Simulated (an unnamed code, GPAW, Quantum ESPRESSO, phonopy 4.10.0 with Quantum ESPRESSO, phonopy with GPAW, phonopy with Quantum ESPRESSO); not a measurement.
## CaTi (Pm-3m): modes at Γ in several programs

Is this structure of CaTi (Pm-3m) stable at the zone centre, and do the programs agree?

Program: Quantum ESPRESSO 7.5. Level of theory: DFT LDA, plane waves, GBRV ultrasoft pseudopotentials (first level). Results are calculated unless marked as measured.

The structure was built from a prototype and need not be the compound's stable phase.

### Step 1. Starting point

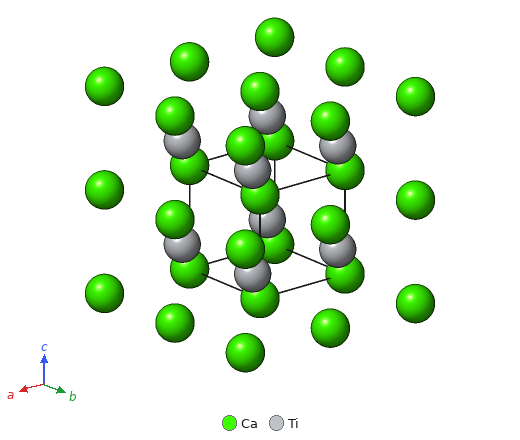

The starting structure, seen from a free direction (calcium green, titanium light grey). 2×2×2 cells are drawn. Some periodic images of atoms are drawn too.

### Step 2. A probe with smearing

A cheap run with smearing and empty bands tells whether the crystal has a gap, which sets the smearing width and the k meshes later on.

This step: DFT LDA, scalar-relativistic, plane waves, PAW; PAW set soft_1 (unnamed code).

input.yaml reads:

```yaml
crystal:
  lattice:
    - [3.83778102, 0.0, 0.0]
    - [0.0, 3.83778102, 0.0]
    - [0.0, 0.0, 3.83778102]
  atoms:
    - { symbol: Ca, position: [0.0, 0.0, 0.0] }
    - { symbol: Ti, position: [0.5, 0.5, 0.5] }
kpoints:
  mp_grid: { grid: [6, 6, 6] }
hamiltonian:
  xc: lda
  pseudopotentials: { kind: paw, paw: { folder: soft_1 }, xc_functional: pbe }
scf:
  occupations: { method: gaussian, width: 0.1 }
output:
  forces: true
  stress: true
  eigenvalues: true
```

Command:

```sh
dft run input.yaml --threads 4 --pin off --max-ram 9216MiB --backend cpu --events-out ev --progress --plain --runs-dir out
```

Numbers of over 12 decimals in the logs are rounded to 6 here.

What it wrote:

```text
Engine: dft, aarch64-unknown-linux-gnu
Pseudopotentials: kind: paw
Pseudopotential: Ca, paw, valence charge 10, recommended cutoff 420 eV (normal), soft_1/Ca.paw
Pseudopotential: Ti, paw, valence charge 12, recommended cutoff 420 eV (normal), soft_1/Ti.paw
Functional definition: SPW92
  exchange = slater_x
  correlation = pw_c
Crystal: 2 atoms, lattice volume = 56.525 Å³
Basis set: ecut = 420 eV, 1141 PW (Γ)
Bands: 15, of which v1, the nominal top of the filled ones, is band 11 counted from 1 (10 counted from 0)
Symmetry: 48 space group operations
Space group: Pm-3m (ITA 221), of the structure as read, at distance tolerance 3.8e-5 Å
k-points: 20 of 216
Non-local potential: Ca, projectors of the file, l = 0: 3, l = 1: 2, l = 2: 2
Non-local potential: Ti, projectors of the file, l = 0: 3, l = 1: 2, l = 2: 3, l = 3: 1
PAW form: soft (Blöchl's): semilocal exchange-correlation on the pseudo side does not see the compensation charge
[...]
E_ewald      = -1659.853103
  E_core_change = 0.609117  (= ΣΔE_core)
  E_smearing   = -0.025581  (= −TS)
  E_closure    = 0.000000  (closes the sum)
  Σ components = -4221.099898   (vs F -4221.099898, Δ=0.00e0)
--- Forces (eV/Å), atoms counted from 1 ---
  atom   1  Ca     0.00000000    -0.00000000     0.00000000
  atom   2  Ti     0.00000000    -0.00000000     0.00000000
  max |Σ_I F_I| component: 1.30e-29 eV/Å
--- Stress (GPa, compression-positive) ---
       -5.692824      -0.000000       0.000000
       -0.000000      -5.692824       0.000000
        0.000000       0.000000      -5.692824
  P = ⅓ Tr σ = -5.6928 GPa (-56.928 kbar)
--- Band table (eV; the first three rows and the last of 20) ---
  k-point 0: bands = [... 7 lower, -14.1873, 2.6729, 6.4594, 6.4594, 8.1685, 8.1685, 8.1685, 10.5303]
  k-point 1: bands = [... 7 lower, -14.1855, 3.0064, 6.5215, 6.6083, 8.0939, 8.0939, 8.2208, 10.3038]
  k-point 2: bands = [... 7 lower, -14.1820, 3.9376, 6.3320, 6.9761, 7.9529, 7.9529, 8.3320, 9.3866]
  k-point 19: bands = [... 7 lower, -14.2713, 6.9630, 6.9630, 6.9630, 7.7474, 7.7474, 7.7474, 8.8276]
[key lines of the parts left out:]
SCF converged after 7 iterations
Free energy (F): -4221.099898 eV
Fermi energy:    7.339041 eV
```

The job ended after 0.39 s (4 threads of Arm Neoverse V2, shared host; peak memory 0.29 GiB).

Worked out from the results:

* pressure: -5.693 GPa
* volume per atom: 28.26 Å³
* gap on the k-mesh: 0 eV

No gap opens on this mesh, so smearing is kept; the start stands at -5.7 GPa.

### Step 3. The level's own cell, Quantum ESPRESSO LDA

A level has its own equilibrium cell, which is sought here; levels that aren't relaxed below take the first one's cell. Plane waves with GBRV ultrasoft potentials: the basis doesn't move with the atoms and converges with the cutoff.

This step: DFT LDA, plane waves, GBRV ultrasoft pseudopotentials (Quantum ESPRESSO 7.5).

relax.py reads:

```python
import os
import numpy as np
from ase.io import read, write
from ase.calculators.espresso import Espresso, EspressoProfile
from ase.constraints import FixSymmetry
from ase.optimize import BFGS
from ase.filters import FrechetCellFilter

def calculator(label):
    return Espresso(profile=EspressoProfile(command='mpirun -n 4 pw.x -nk 4', pseudo_dir=os.path.abspath('pseudo')), directory=label,
                    pseudopotentials={'Ca': 'Ca.upf', 'Ti': 'Ti.upf'}, kpts=(12, 12, 12),
                    input_data=dict(ecutwfc=54.0, ecutrho=324.0, occupations='smearing', smearing='fd', degauss=0.00735, conv_thr=1e-10,
                                    mixing_beta=0.7, electron_maxstep=200, tprnfor=True, tstress=True, disk_io='none'))

atoms = read('POSCAR')
atoms.set_constraint(FixSymmetry(atoms, symprec=1e-3))
atoms.calc = calculator('relax')
opt = BFGS(FrechetCellFilter(atoms), trajectory='relax.traj')
if not opt.run(fmax=0.002, steps=80):
    raise RuntimeError('relaxation not converged')
print('cell', atoms.cell.cellpar().round(4), 'volume per atom', round(atoms.get_volume() / len(atoms), 4))
```

POSCAR reads:

```
Ca Ti
 1.0000000000000000
     3.8377810200000000    0.0000000000000000    0.0000000000000000
     0.0000000000000000    3.8377810200000000    0.0000000000000000
     0.0000000000000000    0.0000000000000000    3.8377810200000000
 Ca  Ti 
   1   1
Direct
  0.0000000000000000  0.0000000000000000  0.0000000000000000
  0.5000000000000000  0.5000000000000000  0.5000000000000000
```

Command:

```sh
python relax.py
```

What it wrote:

```text
[clock times left out]
Step          Energy          fmax
BFGS:    0    -2639.774625        0.990853
BFGS:    1    -2639.814201        0.881274
BFGS:    2    -2639.946483        0.142847
BFGS:    3    -2639.949696        0.014980
BFGS:    4    -2639.949702        0.000284
cell [ 3.6258  3.6258  3.6258 90.     90.     90.    ] volume per atom 23.8337
```

Hardware: 4 MPI ranks.

Step by step:

```
step  energy less that of the first step (eV)  volume (Å³)
   1                                   0.0000        56.52
   2                                  -0.0396        55.34
   3                                  -0.1719        46.65
   4                                  -0.1751        47.78
   5                                  -0.1751        47.67
```

```
conventional cell, symmetrised  before  after   change
                         a (Å)   3.838  3.626   -5.5 %
                         b (Å)   3.838  3.626   -5.5 %
                         c (Å)   3.838  3.626   -5.5 %
              volume (Å³/atom)   28.26  23.83  -15.7 %
```

The relaxed structure:

```cif
data_structure
_symmetry_space_group_name_H-M 'P 1'
_symmetry_Int_Tables_number 1
_cell_length_a 3.6258
_cell_length_b 3.6258
_cell_length_c 3.6258
_cell_angle_alpha 90.000
_cell_angle_beta 90.000
_cell_angle_gamma 90.000
_cell_volume 47.67
loop_
_atom_site_label
_atom_site_type_symbol
_atom_site_fract_x
_atom_site_fract_y
_atom_site_fract_z
_atom_site_occupancy
Ca1 Ca 0.00000 0.00000 0.00000 1
Ti2 Ti 0.50000 0.50000 0.50000 1
```

Worked out from the results:

* volume per atom: 23.83 Å³

The cutoff is raised for this step, since the stress converges more slowly than the forces and a low one would shrink the cell.

### Step 4. Displaced cells, Quantum ESPRESSO LDA (own cell)

At the zone centre all cells move alike, so single atoms of the unit cell are moved, by 0.02 Å along the few directions that symmetry leaves unlike.

forces.py reads:

```python
import os
import numpy as np
from ase.io import read, write
from ase.calculators.espresso import Espresso, EspressoProfile
from glob import glob

def calculator(label):
    return Espresso(profile=EspressoProfile(command='mpirun -n 4 pw.x -nk 4', pseudo_dir=os.path.abspath('pseudo')), directory=label,
                    pseudopotentials={'Ca': 'Ca.upf', 'Ti': 'Ti.upf'}, kpts=(12, 12, 12),
                    input_data=dict(ecutwfc=40.0, ecutrho=240.0, occupations='smearing', smearing='fd', degauss=0.00735, conv_thr=1e-10,
                                    mixing_beta=0.7, electron_maxstep=200, tprnfor=True, tstress=False, disk_io='none'))

forces = []
for name in sorted(glob('POSCAR-*')):
    atoms = read(name, format='vasp')
    atoms.calc = calculator(name.replace('POSCAR', 'disp'))
    forces.append(atoms.get_forces())
    print(name, 'energy', round(atoms.get_potential_energy(), 6), 'eV  largest force', round(float(abs(forces[-1]).max()), 5), 'eV/A', flush=True)
np.save('forces.npy', np.array(forces))
```

POSCAR reads:

```
Ca Ti
 1.0000000000000000
     3.6258280000000007    0.0000000000000000    0.0000000000000000
     0.0000000000000000    3.6258280000000007    0.0000000000000000
     0.0000000000000000    0.0000000000000000    3.6258280000000007
 Ca  Ti 
   1   1
Direct
  0.0000000000000000  0.0000000000000000  0.0000000000000000
  0.4999999999999999  0.4999999999999999  0.4999999999999999
```

displace.py reads:

```python
import phonopy
from phonopy.interface.calculator import read_crystal_structure, write_supercells_with_displacements

cell, info = read_crystal_structure('POSCAR', interface_mode='vasp')
ph = phonopy.Phonopy(cell, supercell_matrix=[1, 1, 1], primitive_matrix='P')
ph.generate_displacements(distance=0.02)
write_supercells_with_displacements('vasp', ph.supercell, ph.supercells_with_displacements)
ph.save('phonopy_disp.yaml')
print(len(ph.supercells_with_displacements), 'displaced supercells of', len(ph.supercell), 'atoms')
```

Command:

```sh
python displace.py
python forces.py
```

What it wrote:

```text
POSCAR-001 energy -2639.946585 eV  largest force 0.07119 eV/A
POSCAR-002 energy -2639.946619 eV  largest force 0.07123 eV/A
```

Hardware: 4 MPI ranks.

The largest force component is 0.071 eV/Å. The forces are taken at 40 Ry, well under the cutoff of the relaxation, so they carry a larger basis error.

### Step 5. Force constants by phonopy, Quantum ESPRESSO LDA (own cell)

Forces over shifts give the constants, symmetry fills in the rest, and the drift of the forces is removed so that the acoustic modes vanish at Γ.

phonons.py reads:

```python
import numpy as np
import phonopy

ph = phonopy.load('phonopy_disp.yaml', produce_fc=False, is_nac=False)
f = np.load('forces.npy')
ph.forces = f - f.mean(axis=1, keepdims=True)
ph.produce_force_constants()
ph.symmetrize_force_constants()
ph.run_qpoints([[0, 0, 0]])
print('THz', np.round(ph.qpoints.frequencies[0], 3))
ph.set_irreps([0, 0, 0], degeneracy_tolerance=0.05)
ph.show_irreps()
```

Command:

```sh
python phonons.py
```

What it wrote:

```text
THz [-0.    -0.    -0.     6.316  6.316  6.316]

-------------------------------
  Irreducible representations
-------------------------------
q-point: [0. 0. 0.]
Point group: m-3m
Point group at q-point: m-3m

Original rotation matrices:

     1         2         3         4         5         6
 --------  --------  --------  --------  --------  --------
  1  0  0  -1  0  0   0 -1  0   0  1  0  -1  0  0   1  0  0
  0  1  0   0 -1  0   1  0  0  -1  0  0   0 -1  0   0  1  0
  0  0  1   0  0 -1   0  0  1   0  0 -1   0  0  1   0  0 -1

     7         8         9        10        11        12
 --------  --------  --------  --------  --------  --------
  0  1  0   0 -1  0   1  0  0  -1  0  0   0 -1  0   0  1  0
 -1  0  0   1  0  0   0 -1  0   0  1  0  -1  0  0   1  0  0
  0  0  1   0  0 -1   0  0 -1   0  0  1   0  0 -1   0  0  1

    13        14        15        16        17        18
 --------  --------  --------  --------  --------  --------
 -1  0  0   1  0  0   0  1  0   0 -1  0   0  0  1   0  0 -1
  0  1  0   0 -1  0   1  0  0  -1  0  0   1  0  0  -1  0  0
  0  0 -1   0  0  1   0  0 -1   0  0  1   0  1  0   0 -1  0

    19        20        21        22        23        24
 --------  --------  --------  --------  --------  --------
  0  0  1   0  0 -1   0  0  1   0  0 -1   0  0  1   0  0 -1
  0 -1  0   0  1  0  -1  0  0   1  0  0   0  1  0   0 -1  0
  1  0  0  -1  0  0   0 -1  0   0  1  0  -1  0  0   1  0  0

    25        26        27        28        29        30
 --------  --------  --------  --------  --------  --------
  0  0 -1   0  0  1   0  0 -1   0  0  1   0  0 -1   0  0  1
  1  0  0  -1  0  0   0 -1  0   0  1  0  -1  0  0   1  0  0
  0 -1  0   0  1  0  -1  0  0   1  0  0   0  1  0   0 -1  0

    31        32        33        34        35        36
 --------  --------  --------  --------  --------  --------
  0  0 -1   0  0  1   0  1  0   0 -1  0   1  0  0  -1  0  0
[...]
37        38        39        40        41        42
 --------  --------  --------  --------  --------  --------
[...]
43        44        45        46        47        48
 --------  --------  --------  --------  --------  --------
[...]
Transformation matrix:

 1.000  0.000  0.000
 0.000  1.000  0.000
 0.000  0.000  1.000

Rotation matrices after transformation matrix:

     E         i        C4        S4       C4^2       sgh
 --------  --------  --------  --------  --------  --------
[...]
C4        S4       C4^2       sgh       C2        sgd
 --------  --------  --------  --------  --------  --------
[...]
C4^2       sgh       C2        sgd       C3        S6
 --------  --------  --------  --------  --------  --------
[...]
C2        sgd       C3        S6        C4        S4
 --------  --------  --------  --------  --------  --------
[...]
C3        S6        C2        sgd       C3        S6
 --------  --------  --------  --------  --------  --------
[...]
C4        S4        C3        S6        C4        S4
 --------  --------  --------  --------  --------  --------
[...]
0  1  0   0 -1  0   0  0  1   0  0 -1   0  0  1   0  0 -1
  1  0  0  -1  0  0   1  0  0  -1  0  0   0 -1  0   0  1  0

    C3        S6        C2        sgd       C3        S6
 --------  --------  --------  --------  --------  --------
  0 -1  0   0  1  0  -1  0  0   1  0  0   0 -1  0   0  1  0
  0  0  1   0  0 -1   0  0  1   0  0 -1   0  0 -1   0  0  1
 -1  0  0   1  0  0   0  1  0   0 -1  0   1  0  0  -1  0  0

    C2        sgd       C3        S6        C4        S4
 --------  --------  --------  --------  --------  --------
 -1  0  0   1  0  0   0  1  0   0 -1  0   1  0  0  -1  0  0
  0  0 -1   0  0  1   0  0 -1   0  0  1   0  0 -1   0  0  1
  0 -1  0   0  1  0  -1  0  0   1  0  0   0  1  0   0 -1  0

Character table:

  1 (  -0.000): T1u
    ( 3,   0.0) ( 3, 180.0) ( 1,   0.0) ( 1, 180.0) ( 1, 180.0) ( 1,   0.0)
    ( 1,   0.0) ( 1, 180.0) ( 1, 180.0) ( 1,   0.0) ( 1, 180.0) ( 1,   0.0)
    ( 1, 180.0) ( 1,   0.0) ( 1, 180.0) ( 1,   0.0) ( 0,   0.0) ( 0,   0.0)
    ( 1, 180.0) ( 1,   0.0) ( 0,   0.0) ( 0,   0.0) ( 1,   0.0) ( 1, 180.0)
    ( 0,   0.0) ( 0,   0.0) ( 1, 180.0) ( 1,   0.0) ( 0,   0.0) ( 0,   0.0)
    ( 1,   0.0) ( 1, 180.0) ( 0,   0.0) ( 0,   0.0) ( 1,   0.0) ( 1, 180.0)
    ( 0,   0.0) ( 0,   0.0) ( 1, 180.0) ( 1,   0.0) ( 0,   0.0) ( 0,   0.0)
    ( 1, 180.0) ( 1,   0.0) ( 0,   0.0) ( 0,   0.0) ( 1,   0.0) ( 1, 180.0)

  4 (   6.316): T1u
    ( 3,   0.0) ( 3, 180.0) ( 1,   0.0) ( 1, 180.0) ( 1, 180.0) ( 1,   0.0)
    ( 1,   0.0) ( 1, 180.0) ( 1, 180.0) ( 1,   0.0) ( 1, 180.0) ( 1,   0.0)
    ( 1, 180.0) ( 1,   0.0) ( 1, 180.0) ( 1,   0.0) ( 0,   0.0) ( 0,   0.0)
    ( 1, 180.0) ( 1,   0.0) ( 0,   0.0) ( 0,   0.0) ( 1,   0.0) ( 1, 180.0)
    ( 0,   0.0) ( 0,   0.0) ( 1, 180.0) ( 1,   0.0) ( 0,   0.0) ( 0,   0.0)
    ( 1,   0.0) ( 1, 180.0) ( 0,   0.0) ( 0,   0.0) ( 1,   0.0) ( 1, 180.0)
    ( 0,   0.0) ( 0,   0.0) ( 1, 180.0) ( 1,   0.0) ( 0,   0.0) ( 0,   0.0)
    ( 1, 180.0) ( 1,   0.0) ( 0,   0.0) ( 0,   0.0) ( 1,   0.0) ( 1, 180.0)
```

Worked out from the results:

* highest optical zone-centre mode (no LO-TO term): 210.7 cm⁻¹
* lowest optical zone-centre mode: 210.7 cm⁻¹

No LO-TO term; unit eigenvectors of the mass-weighted matrix. Modes at Γ, with each element's share of the kinetic energy:

```
mode  frequency (cm⁻¹)  symmetry  Ca %  Ti %
   1               0.0       T1u    46    54
   2               0.0       T1u    46    54
   3               0.0       T1u    46    54
   4             210.7       T1u    54    46
   5             210.7       T1u    54    46
   6             210.7       T1u    54    46
```

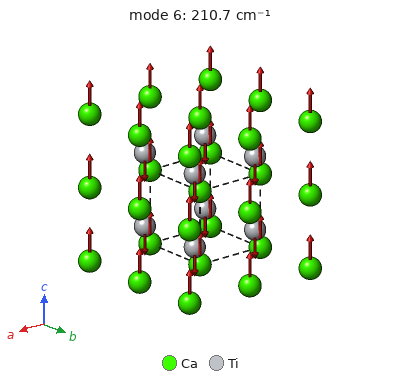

Displacement patterns of mode 6 at Γ; arrows are exaggerated. 2×2×2 cells are drawn. Some periodic images of atoms are drawn too.

The lowest optical mode at Γ lies at 211 cm⁻¹.

### Step 6. The level's own cell, GPAW LDA

A level has its own equilibrium cell, which is sought here; levels that aren't relaxed below take the first one's cell. Plane waves don't move with the atoms and converge with the cutoff; the PAW setups add fixed atomic parts.

This step: DFT LDA, scalar-relativistic, plane waves, GPAW PAW setups (GPAW 26.7.0).

relax.py reads:

```python
import os
import numpy as np
from ase.io import read, write
from gpaw import GPAW, PW, FermiDirac
from ase.constraints import FixSymmetry
from ase.optimize import BFGS
from ase.filters import FrechetCellFilter

def calculator(label):
    return GPAW(mode=PW(650), xc='LDA', kpts={'size': (12, 12, 12), 'gamma': True}, occupations=FermiDirac(0.1),
                convergence={'forces': 1e-4, 'density': 1e-7}, maxiter=200, txt=label + '.txt')

atoms = read('POSCAR')
atoms.set_constraint(FixSymmetry(atoms, symprec=1e-3))
atoms.calc = calculator('relax')
opt = BFGS(FrechetCellFilter(atoms), trajectory='relax.traj')
if not opt.run(fmax=0.002, steps=80):
    raise RuntimeError('relaxation not converged')
print('cell', atoms.cell.cellpar().round(4), 'volume per atom', round(atoms.get_volume() / len(atoms), 4))
```

POSCAR is that of step 4.

Command:

```sh
mpirun -n 4 gpaw python relax.py
```

What it wrote:

```text
[clock times left out]
Step          Energy          fmax
BFGS:    0       -8.232179        0.009020
BFGS:    1       -8.232199        0.007727
BFGS:    2       -8.232308        0.000010
cell [ 3.6275  3.6275  3.6275 90.     90.     90.    ] volume per atom 23.8659
cell [ 3.6275  3.6275  3.6275 90.     90.     90.    ] volume per atom 23.8659
cell [ 3.6275  3.6275  3.6275 90.     90.     90.    ] volume per atom 23.8659
cell [ 3.6275  3.6275  3.6275 90.     90.     90.    ] volume per atom 23.8659
```

Little changed from the start: no atom moved by 0.005 Å and no cell edge by 0.1 %.

Worked out from the results:

* volume per atom: 23.87 Å³

Its volume is 0.1 % above that of the first level. The cutoff is raised for this step, since the stress converges more slowly than the forces and a low one would shrink the cell.

### Step 7. Displaced cells, GPAW LDA (own cell)

forces.py reads:

```python
import os
import numpy as np
from ase.io import read, write
from gpaw import GPAW, PW, FermiDirac
from glob import glob
from ase.parallel import parprint, world

def calculator(label):
    return GPAW(mode=PW(500), xc='LDA', kpts={'size': (12, 12, 12), 'gamma': True}, occupations=FermiDirac(0.1),
                convergence={'forces': 1e-4, 'density': 1e-7}, maxiter=200, txt=label + '.txt')

forces = []
for name in sorted(glob('POSCAR-*')):
    atoms = read(name, format='vasp')
    atoms.calc = calculator(name.replace('POSCAR', 'disp'))
    forces.append(atoms.get_forces())
    parprint(name, 'energy', round(atoms.get_potential_energy(), 6), 'eV  largest force', round(float(abs(forces[-1]).max()), 5), 'eV/A', flush=True)
if world.rank == 0:
    np.save('forces.npy', np.array(forces))
```

POSCAR reads:

```
Ca Ti
 1.0000000000000000
     3.6274583999999979    0.0000000000000000    0.0000000000000000
     0.0000000000000000    3.6274583999999979    0.0000000000000000
     0.0000000000000000    0.0000000000000000    3.6274583999999979
 Ca  Ti 
   1   1
Direct
  0.0000000000000000  0.0000000000000000  0.0000000000000000
  0.5000000000000000  0.5000000000000000  0.5000000000000000
```

displace.py is that of step 4.

Command:

```sh
python displace.py
mpirun -n 4 gpaw python forces.py
```

What it wrote:

```text
POSCAR-001 energy -8.119936 eV  largest force 0.07197 eV/A
POSCAR-002 energy -8.119936 eV  largest force 0.07198 eV/A
```

Numbers from this step:

```
net force left over, by displaced cell : 0, 1.00e-5 eV/Å
```

The largest force component is 0.072 eV/Å.

(Part 1 of 2 ends here.)

[Host names and launcher messages were left out of these logs when they were recorded.]

[Logs are printed without paths, hosts, clocks, repeated set-up lines and the standing remarks that a program may print on its own settings, such as how far it seeks lower states.]

[Hosts, paths, dates, database ids (printed as entryN), source tags and the programs' standing remarks are cut or masked in the printed files.]
